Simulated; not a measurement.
**Single-point calculation of LaAs**

The run: single-point calculation of LaAs (Fm-3m, 2 atoms in the cell). Method and program: DFT, r2SCAN, plane waves, PAW, spin-polarised.

The structure was built on a prototype by a generator; it need not be a known phase. Figures and captions count atoms from 1; the log counts them from 0 in places.

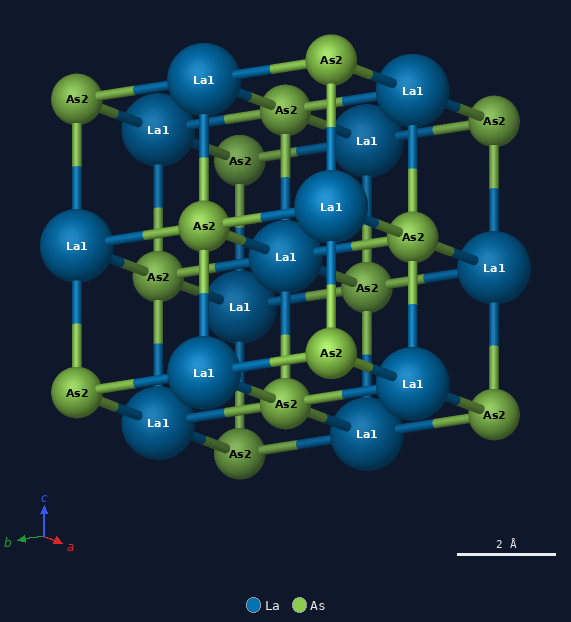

*The input geometry (ball-and-stick view of the cell 4 times as large as that of the calculation, set on its symmetry axes, seen at an oblique angle; atoms are numbered from 1 in the order of the input).*

Near neighbours in the crystal (not all of them lie inside the picture): La has 6 As at 3.10 Å; As has 6 La at 3.10 Å.

Input
```yaml
crystal:
  lattice:
    - [0.0, 3.1019802791, 3.1019802791]
    - [3.1019802791, 0.0, 3.1019802791]
    - [3.1019802791, 3.1019802791, 0.0]
  atoms:
    - { symbol: La, position: [0.5, 0.5, 0.5], spin: 2.0 }
    - { symbol: As, position: [0.0, 0.0, 0.0], spin: 2.0 }
basis:
  ecutwfc: 500
  ecutrho_ratio: 4
kpoints:
  mp_grid: { grid: [10, 10, 10], shift: [0.5, 0.5, 0.5] }
hamiltonian:
  xc: r2scan
scf:
  occupations: { method: gaussian, width: 0.05 }
output:
  forces: true
  stress: true
  write_density: true
  write_potential: true
  elf: true
  volumetric_format: npy
magnetization:
  spin_polarized: true
```

Launch command:
```bash
dft run input.yaml --threads 2 --pin off --max-ram 3072MiB --backend cpu --events-out ev --progress --plain --runs-dir out
```

Log
```
Warning: crystal.symmetry: narrowed to the stabiliser of the k-point mesh — unitary ops 48 → 12; excluded 36 operations that carry a point of the 10×10×10 mesh (shift [0.5, 0.5, 0.5]) off the mesh (the run samples exactly the mesh kpoints.mp_grid names, as under crystal.symmetry.detect: false, and its converged state has the mesh's symmetry, not the crystal's; ε∞, the Born charges and the force constants of a linear response (`dielectric:` by the response, `phonons.method: dfpt`) are averaged over those of the crystal's operations that the state keeps within a tolerance, where `mesh_tensors`, `unaveraged_element` or `gamma_mean_max_change_ev_ang2` stands beside them; a row that `dielectric.field_direction` solves alone is averaged likewise, with nothing beside; a Γ-centred mesh of equal divisions is mapped onto itself by every operation and keeps the whole group, as does a half-shifted one under kpoints.further_shifts: images)
Warning: where an SCF of this run starts from atoms to list the orders of its open shells, La (site 0, from 0) starts with 0.13 μB on its 4f shell and 0.87 μB on its 5d shell, in the place of the 2.00 μB that the deck gives it: its open shells can hold no more by Hund's first rule. To start from spheres of the given moment, type scf.initial_density.shell_occupations: []
Engine: dft, x86_64-unknown-linux-gnu
Pseudopotentials: kind: paw
Pseudopotential: La, paw, valence charge 11, recommended cutoff 500 eV (meta_gga), La.paw
Pseudopotential: As, paw, valence charge 15, recommended cutoff 500 eV (meta_gga), As.paw
Functional definition: r2SCAN
  parameter k0 = 0.174
  parameter k1 = 0.065
  parameter a1 = 4.9479
  exchange = r2scan_x(k0 = k0, k1 = k1, a1 = a1)
  correlation = r2scan_c
Crystal: 2 atoms, lattice volume = 59.696 Å³
Basis set: ecut = 500 eV, 1459 PW (Γ), exchange–correlation on 128×128×128 points (64 copies of the dense FFT grid, shifted against one another)
Bands: 19, of which v1, the nominal top of the filled ones, is band 13 counted from 1 (12 counted from 0)
Symmetry: 12 space group operations
k-points: 110 of 1000
Non-local potential: La, projectors of the file, l = 0: 3, l = 1: 2, l = 2: 2, l = 3: 3
Non-local potential: As, projectors of the file, l = 0: 2, l = 1: 2, l = 2: 3, l = 3: 1
PAW form: soft (Blöchl's): semilocal exchange-correlation on the pseudo side does not see the compensation charge
PAW frozen core: La, regenerated for the run's functional (the file was generated under x = pbe(κ = 0.804, μ = 0.2195149727645171), c = pbe(β = 0.06672455060314922))
PAW frozen core: As, regenerated for the run's functional (the file was generated under x = pbe(κ = 0.804, μ = 0.2195149727645171), c = pbe(β = 0.06672455060314922))
PAW one-centre angular grid: La, 974 points (default); XC on 160 Gauss nodes
PAW one-centre angular grid: As, 590 points (default); XC on 160 Gauss nodes
Initial density: superposition of atomic densities (chi_scale 0.1, normalization cell, long waves kept (reshape's long-wave potential 0.00 eV rms))
Starting moments: Σ|m| = 4 μB on 2 of 2 sites
Initial wavefunctions: pseudopotential atomic-orbital guess
Functional: x = r2scan, c = r2scan; τ floored in thin density (d = 2e-4 eV/Å³)
iter 1 solved again at ethr=2.87e-3 eV; its pass at ethr=3.10e-3 eV (dr2=7.45e-1 eV) is discarded
SCF iter   1: F=—  HF=-11130.903191 eV  |F-HF|=—  |Δ(HF+E_count)|=         —  Δρ=3.35e-2 (↑3.35e-2 ↓2.78e-2)  dr2=1.29e0  dr2_τ=1.25e-2  dr2_m=3.47e-1  M=0.447 μB ∫|m|=0.550 μB  β_m=0.35  ethr=2.87e-3  ⟨swp⟩=2.0  Hψ=22803  notcnv=0
Mixer restart at iter 1: flushing history
preconditioner: auto → Kerker (q_TF=auto, 2.375 Å⁻¹)  [metal: Δε(μ)=0.021 eV  Ē_g=5.770 eV  σ=0.050 eV  W_gap=0.23  n_scr=14 (ndim 8)  ℏωp=13.6 eV  f_vac=0.000  D(μ)=1.17/eV (n_scr^D=8)]
spin=Collinear: Kerker preconditioning applied to the charge; magnetization (m = ρ↑ − ρ↓) channel mixes plain (no charge-response kernel on spin).
SCF iter   2: F=—  HF=-11130.933957 eV  |F-HF|=—  |Δ(HF+E_count)|=   3.08e-2  Δρ=2.18e-2 (↑2.18e-2 ↓2.14e-2)  dr2=2.85e-1  dr2_τ=9.88e-4  dr2_m=1.81e-1  M=0.320 μB ∫|m|=0.386 μB  β_m=0.36  ethr=2.87e-3  ⟨swp⟩=2.4  Hψ=6832  notcnv=0  defer=83  κ⁻¹=1.0e0(r=1)
SCF iter   3: F=—  HF=-11132.433283 eV  |F-HF|=—  |Δ(HF+E_count)|=         —  Δρ=1.56e-2 (↑1.31e-2 ↓1.56e-2)  dr2=1.20e-1  dr2_τ=1.07e-3  dr2_m=7.84e-2  M=0.035 μB ∫|m|=0.144 μB  β_m=1.00  ethr=1.10e-3  ⟨swp⟩=2.3  Hψ=6221  notcnv=0  defer=132
Mixer restart at iter 3: flushing history
SCF iter   4: F=—  HF=-11132.893355 eV  |F-HF|=—  |Δ(HF+E_count)|=   4.60e-1  Δρ=4.80e-3 (↑3.37e-3 ↓4.80e-3)  dr2=5.38e-2  dr2_τ=9.75e-5  dr2_m=1.05e-3  M=0.000 μB ∫|m|=0.050 μB  β_m=0.30  ethr=1.92e-4  ⟨swp⟩=3.4  Hψ=9063  notcnv=0  defer=146
SCF iter   5: F=—  HF=-11132.910482 eV  |F-HF|=—  |Δ(HF+E_count)|=   1.71e-2  Δρ=3.90e-3 (↑2.85e-3 ↓3.90e-3)  dr2=3.80e-2  dr2_τ=6.16e-5  dr2_m=6.27e-4  M=0.000 μB ∫|m|=0.041 μB  β_m=0.30  ethr=1.92e-4  ⟨swp⟩=1.6  Hψ=4576  notcnv=0  defer=158  κ⁻¹=1.0e0(r=1)
SCF iter   6: F=—  HF=-11132.923287 eV  |F-HF|=—  |Δ(HF+E_count)|=   1.28e-2  Δρ=1.10e-3 (↑9.02e-4 ↓1.10e-3)  dr2=2.21e-3  dr2_τ=8.74e-6  dr2_m=4.64e-5  M=-0.000 μB ∫|m|=0.003 μB  β_m=0.30  ethr=1.46e-4  ⟨swp⟩=2.2  Hψ=6277  notcnv=0  defer=164  κ⁻¹=3.1e-3(r=2)
SCF iter   7: F=—  HF=-11132.928026 eV  |F-HF|=—  |Δ(HF+E_count)|=   4.74e-3  Δρ=8.18e-4 (↑6.36e-4 ↓8.18e-4)  dr2=1.04e-3  dr2_τ=2.95e-6  dr2_m=3.32e-5  M=-0.000 μB ∫|m|=0.002 μB  β_m=0.30  ethr=8.49e-6  ⟨swp⟩=1.9  Hψ=5024  notcnv=0  defer=164  κ⁻¹=2.5e-3(r=3)
SCF iter   8: F=—  HF=-11132.933614 eV  |F-HF|=—  |Δ(HF+E_count)|=   5.59e-3  Δρ=2.46e-4 (↑2.44e-4 ↓2.46e-4)  dr2=1.39e-4  dr2_τ=1.04e-6  dr2_m=4.57e-7  M=0.000 μB ∫|m|=0.000 μB  β_m=0.30  ethr=3.99e-6  ⟨swp⟩=2.5  Hψ=6587  notcnv=0  defer=172  κ⁻¹=7.1e-5(r=4)
SCF iter   9: F=—  HF=-11132.933583 eV  |F-HF|=—  |Δ(HF+E_count)|=   3.12e-5  Δρ=1.39e-4 (↑9.12e-5 ↓1.39e-4)  dr2=2.35e-5  dr2_τ=2.95e-7  dr2_m=1.31e-6  M=0.000 μB ∫|m|=0.001 μB  β_m=0.30  ethr=5.36e-7  ⟨swp⟩=2.0  Hψ=8207  notcnv=0  defer=179  κ⁻¹=2.7e-5(r=5)
SCF iter  10: F=—  HF=-11132.933753 eV  |F-HF|=—  |Δ(HF+E_count)|=   1.70e-4  Δρ=6.49e-5 (↑6.49e-5 ↓6.15e-5)  dr2=4.25e-6  dr2_τ=5.58e-8  dr2_m=1.35e-7  M=0.000 μB ∫|m|=0.000 μB  β_m=0.30  ethr=9.03e-8  ⟨swp⟩=2.5  Hψ=6018  notcnv=0  defer=179  κ⁻¹=1.7e-5(r=6)
SCF iter  11: F=—  HF=-11132.933798 eV  |F-HF|=—  |Δ(HF+E_count)|=   4.51e-5  Δρ=3.41e-5 (↑3.41e-5 ↓2.92e-5)  dr2=1.40e-6  dr2_τ=1.25e-8  dr2_m=1.49e-8  M=0.000 μB ∫|m|=0.000 μB  β_m=0.30  ethr=1.63e-8  ⟨swp⟩=2.0  Hψ=7040  notcnv=0  defer=177  κ⁻¹=5.3e-6(r=7)
SCF iter  12: F=—  HF=-11132.933802 eV  |F-HF|=—  |Δ(HF+E_count)|=   4.15e-6  Δρ=8.75e-6 (↑7.51e-6 ↓8.75e-6)  dr2=8.44e-8  dr2_τ=2.45e-9  dr2_m=1.05e-8  M=-0.000 μB ∫|m|=0.000 μB  β_m=0.30  ethr=5.38e-9  ⟨swp⟩=2.2  Hψ=6100  notcnv=0  defer=171  κ⁻¹=1.7e-6(r=8)
SCF iter  13: F=—  HF=-11132.933802 eV  |F-HF|=—  |Δ(HF+E_count)|=   2.39e-7  Δρ=4.94e-6 (↑4.94e-6 ↓4.23e-6)  dr2=2.47e-8  dr2_τ=5.05e-10  dr2_m=3.08e-9  M=-0.000 μB ∫|m|=0.000 μB  β_m=0.30  ethr=3.25e-10  ⟨swp⟩=2.0  Hψ=7050  notcnv=0  defer=171  κ⁻¹=4.6e-8(r=8)
SCF iter  14: F=—  HF=-11132.933802 eV  |F-HF|=—  |Δ(HF+E_count)|=   1.13e-7  Δρ=3.18e-6 (↑2.80e-6 ↓3.18e-6)  dr2=6.45e-9  dr2_τ=1.82e-10  dr2_m=1.65e-9  M=-0.000 μB ∫|m|=0.000 μB  β_m=0.30  ethr=9.50e-11  ⟨swp⟩=2.0  Hψ=7040  notcnv=0  defer=171  κ⁻¹=2.3e-6(r=8)
SCF iter  15: F=—  HF=-11132.933802 eV  |F-HF|=—  |Δ(HF+E_count)|=   1.48e-7  Δρ=5.03e-7 (↑5.00e-7 ↓5.03e-7)  dr2=1.54e-10  dr2_τ=6.12e-12  dr2_m=3.27e-11  M=0.000 μB ∫|m|=0.000 μB  β_m=0.30  ethr=2.48e-11  ⟨swp⟩=2.5  Hψ=7149  notcnv=0  defer=172  κ⁻¹=4.7e-8(r=8)
SCF iter  16: F=-11132.933802 eV  HF=-11132.933802 eV  |F-HF|=1.66e-10  |Δ(HF+E_count)|=  7.71e-10  Δρ=3.03e-7 (↑3.03e-7 ↓2.76e-7)  dr2=6.04e-11  dr2_τ=1.90e-12  dr2_m=1.37e-11  M=0.000 μB ∫|m|=0.000 μB  ethr=1.00e-12  ⟨swp⟩=7.0  Hψ=23310  notcnv=0
SCF 1 converged in 16 iterations: F = -11132.933802 eV  dr2 = 6.04e-11
  greatest PAW one-centre occupation: 0.999 electrons in one spin orbital (limit 2), on the As atom at site 1 (counted from 0), in its partial waves of l = 2
```

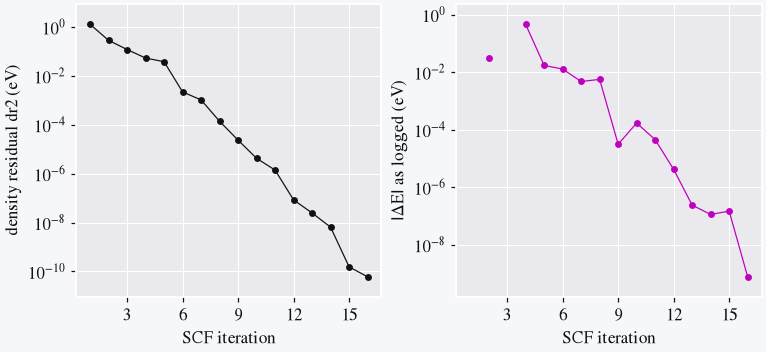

*Convergence of the self-consistent field: density residual dr2 and size of the energy change against the SCF iteration.*

The residual falls at every step.

```
WARN: the starting moments were not kept: the SCF closed with an absolute magnetisation of 8.2e-6 μB, where they sum to 4 μB in size (2 sites). That is at most 0.1 of that sum. Measured as dr2_m measures the in/out step, that magnetisation stands 5.3e-12 eV from none, at or under the dr2_threshold of 1.0e-7 eV: it is no larger than a step whose dr2_m would equal this threshold. The system may hold no moment; this SCF shows only that its start led to no more than that. To try another start: raise the starting moments (crystal.atoms[].spin, magnetization.per_species, magnetization.initial_magnetization, or on a non-collinear deck that types none of these the spinor_matrix: blocks that start its atoms; where the total moment is fixed, keep their sum and leave initial_magnetization as it is; typed ones take the place of any that the run laid by itself, positive ones on a crystal's lanthanoids without a Hubbard term where scf.initial_density.shell_occupations: [] is typed) or, if the notice of its spin-set hold's release reads "site moments contracting" or "site moments show no strong build", lengthen the hold (scf.mixing.spin_hold: { on: { confirm: 4 } }). Each may lead to a state that holds a moment. A second SCF, from the converged charge density, with the starting moments and any scf.initial_density.shell_occupations laid on it anew, would have followed, and was not run: the deck does not ask for one (magnetization.retry_lost_moments is false, the default). To let it run, set magnetization.retry_lost_moments: true and run the deck again, where that key's refused combinations let it; where memory then withholds it, that run's warning says so.
this state was not tested for a lower state beside it, because the mixer in use, unlike msr1, does not test its closes by its own steps (another_mixer; see scf.mixing.algorithm and scf.lower_state_search)
SCF converged after 16 iterations
Magnetization: 0.0000 μB (13.0000 up, 13.0000 down)
Absolute magnetization: 0.0000 μB (∫|ρ↑−ρ↓|, with the PAW one-centre terms)
Spin contamination: 0.0000 ħ² per cell (⟨S²⟩ above its minimum at these occupations)
Per-site moments (μB) at R_I (Å): [(7.086883376626114e-7, 1.2795668651287502), (-3.587590224565353e-6, 1.2795668651287502)]
Free energy (F): -11132.933802 eV
Harris-Foulkes:  -11132.933802 eV  (|F-HF|=1.66e-10)
Internal energy: -11132.933802 eV  (E = F + TS)
E sigma→0 (E₀):  -11132.933802 eV
Fermi energy:    9.732322 eV
--- Per-component energies (eV) ---
  E_band       = -289.224442
  E_kinetic    = 294.614660
  E_local      = -2266.547505  (includes V_loc(G=0)·N_el)
  E_nonlocal   = -576.060310
  E_hartree    = 1167.392011
  E_xc         = -207.047646
  E_vxc        = -245.138718  (∫ρ·V_xc dr)
  E_paw        = -7285.553451  (= ΣΔE_a)
  E_vpaw       = 156.825692  (= ΣTr[D̂ρ^β])
  E_aug_tail   = -0.000006  (compensation charges beyond the density's cutoff)
  E_vtau       = 12.297990  (kinetic-family band-sum trace: ∫τ·v_τ [+ j·A + Jᵃ·Aᵃ] dr)
  E_ewald      = -2258.342660
  E_core_change = -1.388895  (= ΣΔE_core)
  E_smearing   = -0.000000  (= −TS)
  E_closure    = 0.000000  (closes the sum)
  Σ components = -11132.933802   (vs F -11132.933802, Δ=0.00e0)
--- Forces (eV/Å), atoms counted from 1 ---
  atom   1  La     0.00000000    -0.00000000     0.00000000
  atom   2  As    -0.00000000    -0.00000000    -0.00000000
  max |Σ_I F_I| component: 2.02e-29 eV/Å
--- Stress (GPa, compression-positive) ---
       -0.095337      -0.006973      -0.006973
       -0.006973      -0.095337      -0.006973
       -0.006973      -0.006973      -0.095337
  P = ⅓ Tr σ = -0.0953 GPa (-0.953 kbar)
--- Band table (eV; the first three rows and the last of 220) ---
  k-point 0 ↑: bands = ["-24.9318", "-24.9318", "-24.9206", "-24.9203", "-24.9203", "-23.6418", "-6.7823", "-6.7673", "-6.7673", "-0.5880", "9.5170", "9.5704", "9.5704", "11.5111", "11.5425", "11.5425", "12.3389", "12.3574", "12.3574"]
  k-point 1 ↑: bands = ["-24.9319", "-24.9318", "-24.9206", "-24.9203", "-24.9203", "-23.6373", "-6.8532", "-6.7810", "-6.7659", "-0.4381", "8.8761", "9.1268", "9.3868", "11.4897", "11.6280", "11.8315", "12.4399", "12.4702", "12.5430"]
  k-point 2 ↑: bands = ["-24.9320", "-24.9319", "-24.9205", "-24.9202", "-24.9202", "-23.6279", "-7.0051", "-6.7928", "-6.7707", "-0.1177", "7.9778", "8.5659", "8.8310", "11.5723", "11.9142", "12.1496", "12.5764", "12.6205", "12.6318"]
  k-point 109 ↓: bands = ["-24.9328", "-24.9321", "-24.9204", "-24.9200", "-24.9200", "-23.6048", "-7.2985", "-6.8271", "-6.8007", "0.5830", "6.5847", "7.8750", "7.9239", "12.1565", "12.3991", "12.4291", "12.6570", "12.6728", "12.7379"]
```

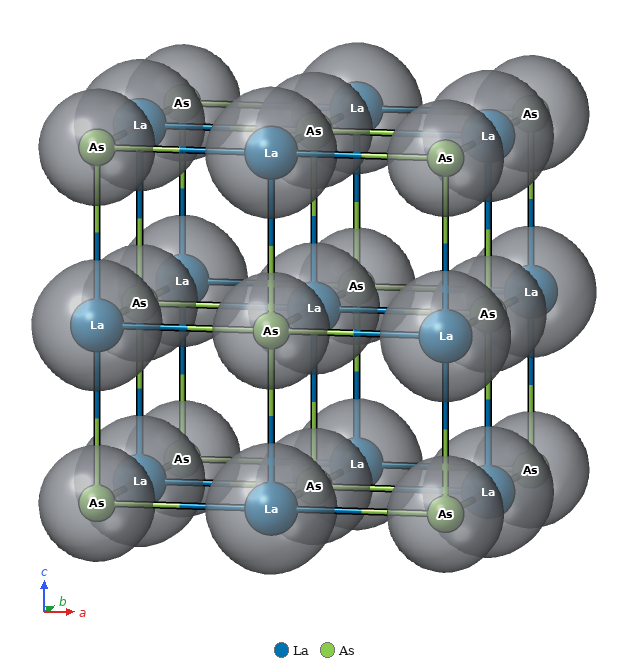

*Isosurface of the valence electron density at 0.5 e/Å³ (grey), seen slightly off an axis. Sticks mark near contacts. The outline is the cell set on symmetry axes.*

At this value the density breaks into separate islands; it holds about 70 % of the electrons treated as valence (semicore included). It is pinched off along the La–As (3.10 Å) contacts. On the grid the lowest density along these lines, outside the cores, is 0.22 e/Å³ (La–As, 3.10 Å). Core electrons are frozen (PAW), so the fields are smoothed inside the atomic spheres.

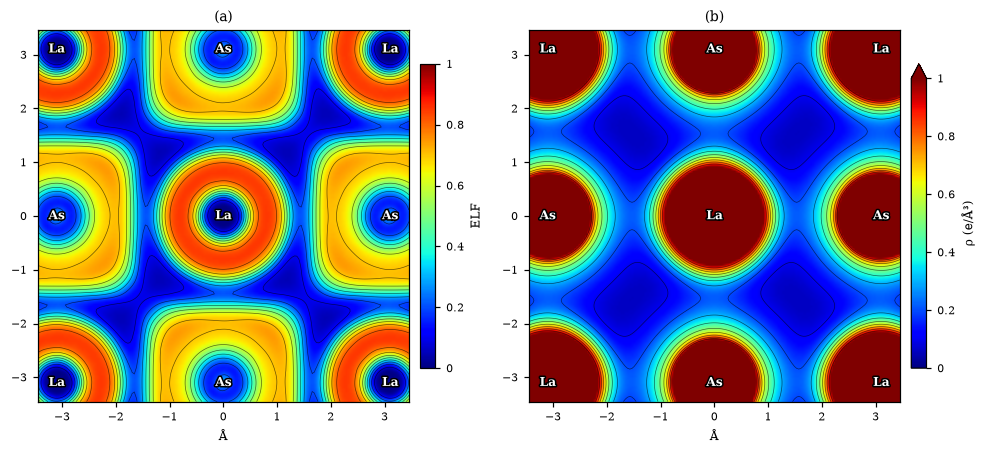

*(a) ELF; (b) valence charge density (pseudo) on the (001) plane of the conventional cell.*

La–As (3.10 Å): ρ at the midpoint is about 0.22 e/Å³; the ELF peaks at about 0.70 in the valence shell of As, 1.1 Å from its nucleus, and drops to about 0.20 between the two atoms. Away from the nuclei the density in this plane falls to 0.06 e/Å³ at its lowest. The strong features right at La lie inside the PAW spheres (semicore, d or f shells) and say nothing about bonding.

Results in brief

```json
{"quantity": "outcome", "value": "converged"}
{"quantity": "space group (tolerance 0.01 Å)", "value": "Fm-3m (225)"}
{"quantity": "electrons treated", "value": "26"}
{"quantity": "free energy", "value": "−11132.9338 eV"}
{"quantity": "Fermi energy", "value": "9.732 eV"}
{"quantity": "net moment of the cell", "value": "0.00 μB"}
{"quantity": "integrated absolute moment", "value": "0.00 μB"}
{"quantity": "pressure", "value": "−0.10 GPa"}
{"quantity": "largest force (length of the vector)", "value": "under 0.001 eV/Å"}
{"quantity": "hardware", "value": "2 threads of AMD EPYC (Zen 5), 64 GiB of memory available, shared host"}
{"quantity": "wall time", "value": "9.8 s (CPU time 19 s)"}
{"quantity": "peak memory", "value": "0.76 GiB"}
```

Notes

Settings chosen away from the usual ones: kpoints.mp_grid.shift = [0.5, 0.5, 0.5], magnetization = {"spin_polarized": true}. Warnings of the run: some starting moments were not kept; the state was not tested for a lower one; the k-point mesh lowers the symmetry that the run can use.
